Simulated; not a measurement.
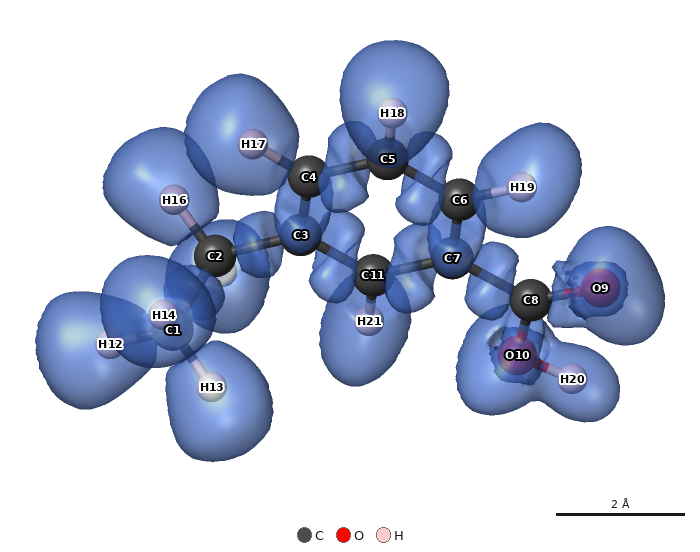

Figure. C$_{9}$H$_{10}$O$_{2}$. Isosurface of the electron localisation function at 0.75 (blue), seen at an oblique angle. Core shells and regions of very low density are left out.

Geometry: PBE0-D4/def2-TZVP.

Computed with RKS PBE0-D4/def2-TZVPP.

```xyz
21

C    -1.2045    0.3148   -2.6872
C    -1.4893    0.9459   -1.3281
C    -0.8124    0.2108   -0.2082
C    -1.4449   -0.8467    0.4391
C    -0.8074   -1.5586    1.4452
C     0.4799   -1.2233    1.8216
C     1.1259   -0.1683    1.1857
C     2.5014    0.1628    1.6184
O     3.1088   -0.4157    2.4821
O     3.0354    1.1972    0.9427
C     0.4802    0.5413    0.1788
H    -1.7047    0.8641   -3.4881
H    -0.1323    0.3092   -2.8967
H    -1.5517   -0.7208   -2.7169
H    -1.1559    1.9877   -1.3320
H    -2.5689    0.9628   -1.1516
H    -2.4572   -1.1137    0.1517
H    -1.3212   -2.3754    1.9385
H     1.0014   -1.7589    2.6050
H     3.9232    1.3210    1.3046
H     0.9943    1.3637   -0.3046
```

Q: Identify the bonds, lone pairs and shells in this picture.

A: At this value the surface marks out nine regions between bonded C–C atoms (shared pairs), nine regions around hydrogen nuclei, one region on O in which the atom's valence shell and bonds are merged and one joined region spread over several atoms (H, O), in which their bonds and any lone pairs are merged.

Values along some short contacts:
C–O (1.20 Å): the ELF peaks at about 0.85 between the atoms (a short, multiple covalent bond). C–C (1.38 Å): the ELF peaks at about 0.95 between the atoms, as expected for localised, covalent bonding.

Time and hardware: the PBE0-D4/def2-TZVPP single point behind this (21 atoms in its input) took 10 s on one NVIDIA H100 GPU, with 4 threads of AMD EPYC 7R13. Launch command: `dft run in.yaml --threads 4 --pin off --events-out ev --progress --plain --max-ram 66560MiB --backend cuda --devices 0, --max-vram 37GiB`. The host and GPU were shared, and the program was a development build.
